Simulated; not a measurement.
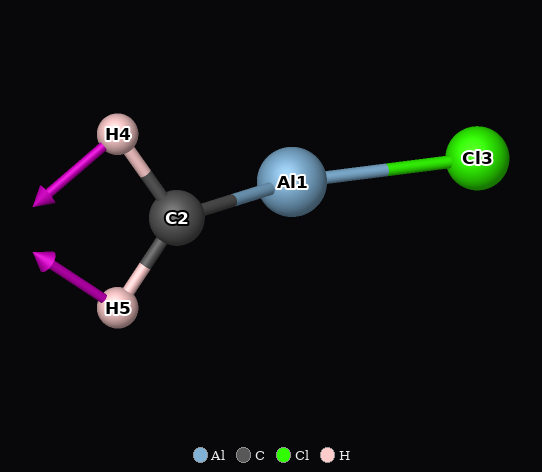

The arrows show one normal mode. Harmonic vibrations computed with RKS PBE0-D4/def2-TZVP at a stationary point of the same level.

Q: Describe the motion.

A: Mostly H–C–H bending.

Q: At what wavenumber does it lie?

A: 1327 cm⁻¹; it is mode 7 of 9 counted from the lowest.

Run time: the PBE0-D4/def2-TZVP vibrational analysis behind this (5 atoms in its input) took 12 s of wall time on 8 threads of Arm Neoverse V1. The host was shared with other jobs. The program was a development build.
